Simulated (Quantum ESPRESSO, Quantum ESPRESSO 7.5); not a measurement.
**1T-GeI2, 1 layer: k-mesh convergence**

Aim: how far one choice must go before the vacuum level and the energy of 1T-GeI2, 1 layer stand still, and what it costs.

Method: plane-wave DFT, PBE, GBRV ultrasoft pseudopotentials, in Quantum ESPRESSO 7.5.

## 1. Set-up

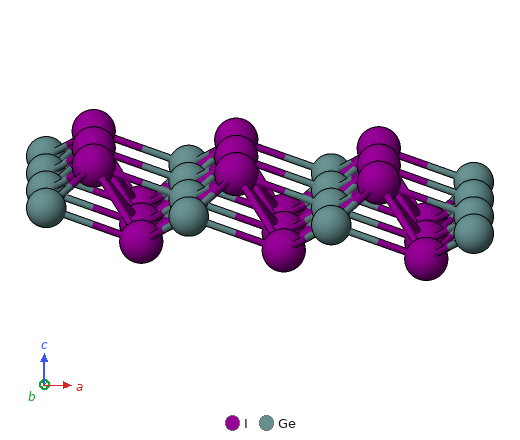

The cell as given, nearly edge on (iodine purple, germanium teal). 3×3×1 cells are drawn. Some periodic images of atoms are drawn too.

The cell holds 3 atoms: 2 I and 1 Ge. Cell: a = 4.330 Å, b = 4.330 Å, c = 18.789 Å, α = 90.0°, β = 90.0°, γ = 120.0°. It derives from GeI2. Vacuum lies along c.

This sheet is a model structure: its symmetry is held, and its stability is not tested here.

## 2. Ground state: 17×17×1 points

The first run is the reference of the series.

Input file c0.in:

```
&control
  prefix = 'c0'
  outdir = './out'
  pseudo_dir = './pseudo'
  calculation = 'scf'
  tprnfor = .true.
/
&system
  ibrav = 0
  nat = 3
  ntyp = 2
  ecutwfc = 40
  ecutrho = 200
  occupations = 'smearing'
  smearing = 'fd'
  degauss = 0.004
  assume_isolated = 'esm'
  esm_bc = 'bc1'
/
&electrons
  conv_thr = 1e-07
  mixing_beta = 0.4
  electron_maxstep = 120
  mixing_mode = 'local-TF'
/
ATOMIC_SPECIES
  I   126.9045  i_pbe_v1.uspp.F.UPF
  Ge  72.6300  ge_pbe_v1.4.uspp.F.UPF
CELL_PARAMETERS angstrom
  4.33000000000000 0.00000000000000 0.00000000000000
  -2.16500000000000 3.74988999838662 0.00000000000000
  0.00000000000000 0.00000000000000 18.78885438199983
ATOMIC_POSITIONS crystal
  I   0.666666666667 0.333333333333 -0.047604136624
  Ge  0.000000000000 0.000000000000 0.000000000000
  I   0.333333333333 0.666666666667 0.047604136624
K_POINTS automatic
  17 17 1 0 0 0
```

Command:

```sh
> OMP_NUM_THREADS=1 mpirun -n 4 pw.x -nk 4 -in c0.in > c0.out
```

The log of the run:

```text
Program PWSCF v.7.5 starts
[citation notice left out]

     Parallel version (MPI & OpenMP), running on       4 processor cores
     Number of MPI processes:                 4
     Threads/MPI process:                     1

     MPI processes distributed on     1 nodes
[...]
Current dimensions of program PWSCF are:
     Max number of different atomic species (ntypx) = 10
     Max number of k-points (npk) =  40000
     Max angular momentum in pseudopotentials (lmaxx) =  4
     Message from routine setup:
     using ibrav=0 with symmetry is DISCOURAGED, use correct ibrav instead

     K-points division:     npool     =       4
     Subspace diagonalization in iterative solution of the eigenvalue problem:
     a serial algorithm will be used

     G-vector sticks info
     --------------------
     sticks:   dense  smooth     PW     G-vecs:    dense   smooth      PW
     Sum         925     745    211                98343    70511   11039

     Using Slab Decomposition

     bravais-lattice index     =            0
     lattice parameter (alat)  =       8.1825  a.u.
     unit-cell volume          =    2058.7486 (a.u.)^3
     number of atoms/cell      =            3
     number of atomic types    =            2
     number of electrons       =        28.00
     number of Kohn-Sham states=           18
     kinetic-energy cutoff     =      40.0000  Ry
     charge density cutoff     =     200.0000  Ry
     scf convergence threshold =      1.0E-07
     mixing beta               =       0.4000
     number of iterations used =            8  local-TF  mixing
     Exchange-correlation=  SLA  PW   PBX  PBC
                           (   1   4   3   4   0   0   0)

     Effective Screening Medium Method
     =================================
     Boundary Conditions: Vacuum-Slab-Vacuum
     total charge in unit cell        =   0.0000
     grid points for fit at edges     =        4

     celldm(1)=   8.182514  celldm(2)=   0.000000  celldm(3)=   0.000000
     celldm(4)=   0.000000  celldm(5)=   0.000000  celldm(6)=   0.000000

     crystal axes: (cart. coord. in units of alat)
               a(1) = (   1.000000   0.000000   0.000000 )
               a(2) = (  -0.500000   0.866025   0.000000 )
               a(3) = (   0.000000   0.000000   4.339227 )

     reciprocal axes: (cart. coord. in units 2 pi/alat)
               b(1) = (  1.000000  0.577350 -0.000000 )
               b(2) = (  0.000000  1.154701  0.000000 )
               b(3) = (  0.000000 -0.000000  0.230456 )

     PseudoPot. # 1 for I  read from file:
     ./pseudo/i_pbe_v1.uspp.F.UPF
     Pseudo is Ultrasoft + core correction, Zval =  7.0
     Generated by new atomic code, or converted to UPF format
     Using radial grid of  893 points,  6 beta functions with:
                l(1) =   0
                l(2) =   0
                l(3) =   1
                l(4) =   1
                l(5) =   2
                l(6) =   2
     Q(r) pseudized with  8 coefficients,  rinner =    1.500   1.500   1.500
                                                       1.500   1.500

     PseudoPot. # 2 for Ge read from file:
     ./pseudo/ge_pbe_v1.4.uspp.F.UPF
     Pseudo is Ultrasoft + core correction, Zval = 14.0
     Generated by new atomic code, or converted to UPF format
     Using radial grid of  873 points,  6 beta functions with:
                l(1) =   0
                l(2) =   0
                l(3) =   1
                l(4) =   1
                l(5) =   2
                l(6) =   2
     Q(r) pseudized with  8 coefficients,  rinner =    1.400   1.400   1.400
                                                       1.400   1.400

     atomic species   valence    mass     pseudopotential
     I                 7.00   126.90450     I ( 1.00)
     Ge               14.00    72.63000     Ge( 1.00)

     12 Sym. Ops., with inversion, found

   Cartesian axes

     site n.     atom                  positions (alat units)
         1        I      tau(   1) = (   0.5000000   0.2886751  -0.2065652  )
         2        Ge     tau(   2) = (   0.0000000   0.0000000   0.0000000  )
         3        I      tau(   3) = (  -0.0000000   0.5773503   0.2065652  )

     number of k points=    33  Fermi-Dirac smearing, width (Ry)=  0.0040
                       cart. coord. in units 2pi/alat
        k(    1) = (   0.0000000   0.0000000   0.0000000), wk =   0.0069204
        k(    2) = (   0.0000000   0.0679236   0.0000000), wk =   0.0415225
        k(    3) = (   0.0000000   0.1358471   0.0000000), wk =   0.0415225
        k(    4) = (   0.0000000   0.2037707   0.0000000), wk =   0.0415225
        k(    5) = (   0.0000000   0.2716942   0.0000000), wk =   0.0415225
        k(    6) = (   0.0000000   0.3396178   0.0000000), wk =   0.0415225
        k(    7) = (   0.0000000   0.4075414   0.0000000), wk =   0.0415225
        k(    8) = (   0.0000000   0.4754649   0.0000000), wk =   0.0415225
        k(    9) = (   0.0000000   0.5433885   0.0000000), wk =   0.0415225
        k(   10) = (   0.0588235   0.1018853   0.0000000), wk =   0.0415225
[...]
k(   33) = (   0.2941176   0.5773503   0.0000000), wk =   0.0415225

     Dense  grid:    98343 G-vectors     FFT dimensions: (  40,  40, 160)

     Smooth grid:    70511 G-vectors     FFT dimensions: (  36,  36, 144)

     Estimated max dynamical RAM per process >     166.97 MB

     Estimated total dynamical RAM >     595.84 MB

     Check: negative core charge=   -0.000002

     Initial potential from superposition of free atoms

     starting charge      27.9989, renormalised to      28.0000

     negative rho (up, down):  2.860E-04 0.000E+00
     Starting wfcs are   17 randomized atomic wfcs +    1 random wfcs

     total cpu time spent up to now is        1.3 secs

     per-process dynamical memory:    85.6 Mb

     Self-consistent Calculation

     iteration #  1     ecut=    40.00 Ry     beta= 0.40
     Davidson diagonalization with overlap
     ethr =  1.00E-02,  avg # of iterations = 11.5

     Threshold (ethr) on eigenvalues was too large:
     Diagonalizing with lowered threshold

     Davidson diagonalization with overlap
     c_bands:  1 eigenvalues not converged
     c_bands:  1 eigenvalues not converged
     c_bands:  1 eigenvalues not converged
     c_bands:  1 eigenvalues not converged
     c_bands:  1 eigenvalues not converged
     c_bands:  2 eigenvalues not converged
     ethr =  8.21E-05,  avg # of iterations = 18.7

     negative rho (up, down):  1.519E-05 0.000E+00

     total cpu time spent up to now is       12.1 secs

     total energy              =    -344.74730259 Ry
     estimated scf accuracy    <       0.01362947 Ry

     iteration #  2     ecut=    40.00 Ry     beta= 0.40
[...]
c_bands:  1 eigenvalues not converged
[...]
negative rho (up, down):  3.437E-06 0.000E+00

[...]
total energy              =    -344.74548345 Ry
     estimated scf accuracy    <       0.00790122 Ry

     iteration #  3     ecut=    40.00 Ry     beta= 0.40
[...]
negative rho (up, down):  3.901E-08 0.000E+00

[...]
total energy              =    -344.74627777 Ry
     estimated scf accuracy    <       0.00062862 Ry

     iteration #  4     ecut=    40.00 Ry     beta= 0.40
[...]
c_bands:  1 eigenvalues not converged
     c_bands:  1 eigenvalues not converged
     c_bands:  1 eigenvalues not converged
     c_bands:  1 eigenvalues not converged
     c_bands:  1 eigenvalues not converged
     c_bands:  2 eigenvalues not converged
     c_bands:  2 eigenvalues not converged
     c_bands:  2 eigenvalues not converged
[...]
total energy              =    -344.74723301 Ry
     estimated scf accuracy    <       0.00028285 Ry

     iteration #  5     ecut=    40.00 Ry     beta= 0.40
[...]
c_bands:  1 eigenvalues not converged
     c_bands:  1 eigenvalues not converged
     c_bands:  1 eigenvalues not converged
     c_bands:  1 eigenvalues not converged
[...]
total energy              =    -344.74725708 Ry
     estimated scf accuracy    <       0.00013457 Ry

     iteration #  6     ecut=    40.00 Ry     beta= 0.40
[...]
c_bands:  1 eigenvalues not converged
     c_bands:  1 eigenvalues not converged
[...]
total energy              =    -344.74729701 Ry
     estimated scf accuracy    <       0.00005679 Ry

     iteration #  7     ecut=    40.00 Ry     beta= 0.40
[...]
c_bands:  1 eigenvalues not converged
[...]
negative rho (up, down):  1.277E-07 0.000E+00

[...]
total energy              =    -344.74725752 Ry
     estimated scf accuracy    <       0.00002973 Ry

     iteration #  8     ecut=    40.00 Ry     beta= 0.40
[...]
negative rho (up, down):  2.671E-06 0.000E+00

[...]
total energy              =    -344.74723846 Ry
     estimated scf accuracy    <       0.00003711 Ry

     iteration #  9     ecut=    40.00 Ry     beta= 0.40
[...]
negative rho (up, down):  1.729E-05 0.000E+00

[...]
total energy              =    -344.74716065 Ry
     estimated scf accuracy    <       0.00001407 Ry

     iteration # 10     ecut=    40.00 Ry     beta= 0.40
[...]
negative rho (up, down):  3.425E-05 0.000E+00

[...]
total energy              =    -344.74713495 Ry
     estimated scf accuracy    <       0.00001044 Ry

     iteration # 11     ecut=    40.00 Ry     beta= 0.40
[...]
negative rho (up, down):  8.220E-05 0.000E+00

[...]
total energy              =    -344.74712007 Ry
     estimated scf accuracy    <       0.00000107 Ry

     iteration # 12     ecut=    40.00 Ry     beta= 0.40
[...]
negative rho (up, down):  1.033E-04 0.000E+00

[...]
End of self-consistent calculation

          k = 0.0000 0.0000 0.0000 (  8813 PWs)   bands (ev):

   -29.4670 -29.4670 -29.4161 -29.4131 -29.4131 -20.9207 -17.1546 -10.5140
    -9.0402  -9.0402  -8.7974  -8.7974  -7.6213  -7.3683  -3.4254  -2.1906
    -2.1906  -0.7053

          k = 0.0000 0.0679 0.0000 (  8825 PWs)   bands (ev):

   -29.4672 -29.4668 -29.4159 -29.4132 -29.4131 -20.8897 -17.1641 -10.7791
    -9.4228  -9.4115  -8.4768  -8.4049  -7.4289  -7.1448  -3.4687  -2.3071
    -2.1968  -0.6999

          k = 0.0000 0.1358 0.0000 (  8811 PWs)   bands (ev):

   -29.4679 -29.4662 -29.4152 -29.4134 -29.4132 -20.7971 -17.1959 -11.4127
    -9.8450  -9.7498  -8.3237  -7.9143  -6.9698  -6.5931  -3.5476  -2.5123
    -2.1946  -0.6613

          k = 0.0000 0.2038 0.0000 (  8778 PWs)   bands (ev):

   -29.4690 -29.4653 -29.4141 -29.4138 -29.4133 -20.6445 -17.2596 -12.1404
   -10.2351  -9.9832  -8.2584  -7.4495  -6.4214  -6.1405  -3.4865  -2.5788
    -2.1360  -0.5522

          k = 0.0000 0.2717 0.0000 (  8788 PWs)   bands (ev):

   -29.4703 -29.4642 -29.4143 -29.4135 -29.4127 -20.4350 -17.3700 -12.8196
   -10.5704 -10.1534  -8.2094  -7.0471  -6.1259  -5.8120  -3.2801  -2.2345
    -1.9698  -0.3529

          k = 0.0000 0.3396 0.0000 (  8798 PWs)   bands (ev):

   -29.4716 -29.4631 -29.4147 -29.4137 -29.4112 -20.1745 -17.5420 -13.3874
   -10.8445 -10.2646  -8.1749  -6.7347  -6.3608  -5.2435  -3.1302  -1.6653
    -1.4221  -0.0700

[...]
the Fermi energy is    -3.9848 ev

!    total energy              =    -344.74711326 Ry
     estimated scf accuracy    <       0.00000002 Ry
     smearing contrib. (-TS)   =      -0.00000452 Ry
     internal energy E=F+TS    =    -344.74710875 Ry

     The total energy is F=E-TS. E is the sum of the following terms:
     one-electron contribution =     175.93616139 Ry
     hartree contribution      =     -80.09658768 Ry
     xc contribution           =    -155.60462859 Ry
     ewald contribution        =    -284.98205387 Ry

     convergence has been achieved in  12 iterations

     negative rho (up, down):  1.033E-04 0.000E+00

     Forces acting on atoms (cartesian axes, Ry/au):

     atom    1 type  1   force =     0.00000000    0.00000000   -0.19635181
     atom    2 type  2   force =     0.00000000   -0.00000000    0.00000000
     atom    3 type  1   force =    -0.00000000   -0.00000000    0.19635181

     Total force =     0.277683     Total SCF correction =     0.000003

[...]
=------------------------------------------------------------------------------=
   JOB DONE.
=------------------------------------------------------------------------------=
```

It took 54 s on 4 MPI ranks of Arm Neoverse V2, shared host; peak memory 0.59 GiB; 3.6 min of CPU time.

Numbers from this step:

```
free energy                                                    : -4690.5234 eV
Fermi energy                                                   : -3.985 eV
valence top, on the run's zero                                 : -4.386 eV
conduction bottom, on the run's zero                           : -3.550 eV
gap by band count                                              : 0.8358 eV
vacuum line at the lower end of the cell, over the valence top : 4.386 eV
vacuum line at the upper end of the cell, over the valence top : 4.386 eV
```

Electrostatic potential energy of an electron; zero at the highest filled level of the SCF mesh. The potential energy, planar mean by z:

```tsv
z (Å)	potential energy, planar mean (eV)
-8	4.39
-6	4.39
-4	4.38
-2	2.25
0	-10.8
2	2.25
4	4.38
6	4.39
8	4.39
```

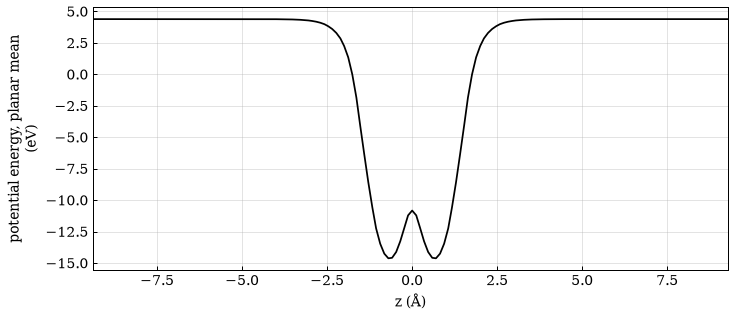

Potential energy, planar mean, plotted against z.

The program's own clock; routines nest. Time by routine:

```tsv
routine	wall time (s)	calls
PWSCF	53.5	1
electrons	51.64	1
c_bands	37.96	13
cegterg	32.44	117
h_psi	24.75	1091
fftw	21.09	17584
vloc_psi	20.87	1091
sum_band	5.62	13
mix_rho	5.17	13
ffts	2.92	1379
calbec	2.39	1244
add_vuspsi	1.95	1091
s_psi	1.89	1091
newd	1.87	13
```

The vacuum levels are read from the outermost 0.7 Å of the cell on either side.

The run needed 12 iterations to bring the estimated error under 1e-07 Ry; the largest force on any atom, held or free, is 5.05 eV/Å, so this geometry is far from relaxed and its levels are not those of the real material.

Inside the slab this potential holds the local part of the pseudopotentials, which can be repulsive at the nuclei; only its value in the vacuum has a meaning of its own.

## 3. Ground state: 12×12×1 points

c1.in is the input of step 2 with these lines changed:

```diff
@@ -1,3 +1,3 @@
 &control
-  prefix = 'c0'
+  prefix = 'c1'
   outdir = './out'
@@ -37,2 +37,2 @@
 K_POINTS automatic
-  17 17 1 0 0 0
+  12 12 1 0 0 0
```

Command:

```sh
> OMP_NUM_THREADS=1 mpirun -n 4 pw.x -nk 4 -in c1.in > c1.out
```

The log of the run:

```text
[banner, memory and clock lines left out]
Program PWSCF v.7.5 starts
[...]
Message from routine setup:
[...]
number of electrons       =        28.00
     number of Kohn-Sham states=           18
     kinetic-energy cutoff     =      40.0000  Ry
     charge density cutoff     =     200.0000  Ry
[...]
number of k points=    19  Fermi-Dirac smearing, width (Ry)=  0.0040
[...]
Dense  grid:    98343 G-vectors     FFT dimensions: (  40,  40, 160)
[...]
negative rho (up, down):  2.860E-04 0.000E+00
     Starting wfcs are   17 randomized atomic wfcs +    1 random wfcs
[...]
negative rho (up, down):  1.608E-05 0.000E+00
[...]
estimated scf accuracy    <       0.01345310 Ry
[...]
negative rho (up, down):  3.853E-06 0.000E+00
[...]
estimated scf accuracy    <       0.00777301 Ry
[...]
negative rho (up, down):  6.137E-08 0.000E+00
[...]
estimated scf accuracy    <       0.00060491 Ry
[...]
estimated scf accuracy    <       0.00028493 Ry
[...]
estimated scf accuracy    <       0.00014103 Ry
[...]
estimated scf accuracy    <       0.00003740 Ry
[...]
negative rho (up, down):  2.128E-08 0.000E+00
[...]
estimated scf accuracy    <       0.00002558 Ry
[...]
negative rho (up, down):  4.133E-06 0.000E+00
[...]
estimated scf accuracy    <       0.00000581 Ry
[...]
negative rho (up, down):  4.147E-06 0.000E+00
[...]
estimated scf accuracy    <       0.00000249 Ry
[...]
negative rho (up, down):  6.144E-05 0.000E+00
[...]
estimated scf accuracy    <       0.00000074 Ry
[...]
negative rho (up, down):  8.781E-05 0.000E+00
[...]
estimated scf accuracy    <       0.00000014 Ry
[...]
negative rho (up, down):  1.034E-04 0.000E+00
[...]
the Fermi energy is    -3.9878 ev
!    total energy              =    -344.74711353 Ry
     estimated scf accuracy    <       0.00000002 Ry
     smearing contrib. (-TS)   =      -0.00000457 Ry
     internal energy E=F+TS    =    -344.74710897 Ry
[...]
one-electron contribution =     175.93702996 Ry
     hartree contribution      =     -80.09752258 Ry
     xc contribution           =    -155.60456248 Ry
     ewald contribution        =    -284.98205387 Ry
     convergence has been achieved in  12 iterations
     negative rho (up, down):  1.034E-04 0.000E+00
[...]
Total force =     0.277820     Total SCF correction =     0.000040
[...]
```

Run time: 37 s. Hardware: 4 MPI ranks; peak memory 0.63 GiB; 2.4 min of CPU time.

This step gave:

```
Fermi energy                                                   : -3.988 eV
valence top, on the run's zero                                 : -4.374 eV
conduction bottom, on the run's zero                           : -3.565 eV
gap by band count                                              : 0.8089 eV
vacuum line at the lower end of the cell, over the valence top : 4.374 eV
vacuum line at the upper end of the cell, over the valence top : 4.374 eV
```

The program's own clock; routines nest. Time by routine:

```tsv
routine	wall time (s)	calls
PWSCF	36.19	1
electrons	34.67	1
c_bands	22.48	13
cegterg	18.23	65
h_psi	13.91	588
fftw	11.85	9856
vloc_psi	11.74	588
mix_rho	5.2	13
sum_band	4.05	13
ffts	2.93	1379
newd	1.92	13
calbec	1.33	673
v_of_rho	1.15	13
add_vuspsi	1.08	588
```

Counted from each run's own zero (the valence top), the vacuum level differs from the first run's by -12 meV.

(Continued in part 2 of 2.)

[Logs are printed without paths, hosts, clocks, repeated set-up lines and the standing remarks that a program may print on its own settings, such as how far it seeks lower states.]

[Hosts, paths, dates, database ids (printed as entryN), source tags and the programs' standing remarks are cut or masked in the printed files.]

[Maps of the electrostatic potential energy from the unnamed code leave out the sawtooth potential of an applied field or a dipole correction, so their vacuum need not be flat; planar profiles and work functions include it.]
